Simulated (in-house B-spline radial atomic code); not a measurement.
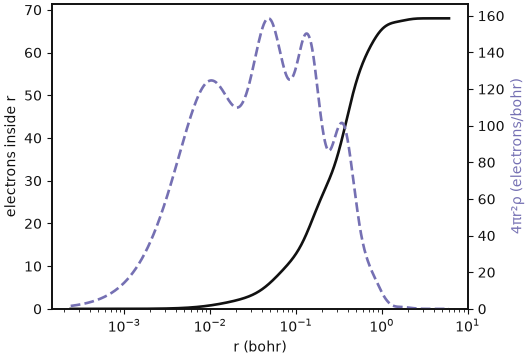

Po¹⁶⁺ (Z = 84, 68 electrons) in the configuration [Kr] 4d10 4f14 5s2 5p5 6d1 (open shells shared over both j by 2j + 1). Method: Dirac-Hartree-Fock, average of configuration, Fermi nucleus, basis-set limit; computed with an in-house B-spline radial code.

The plot shows the number of electrons inside radius r (solid) and the radial density 4πr²ρ (dashed).

> Describe it and give its main numbers.

The count levels off at 68 electrons. Half of them lie within 0.285 bohr, 90 % within 0.727 bohr and 99 % within 1.61 bohr. The radial density has minima at 0.021, 0.085 and 0.24 bohr, where the count stands at 2.0, 10.9 and 30.1; these part the shells that the density resolves.

The calculation behind this took 1.5 s on one thread (processor not recorded).
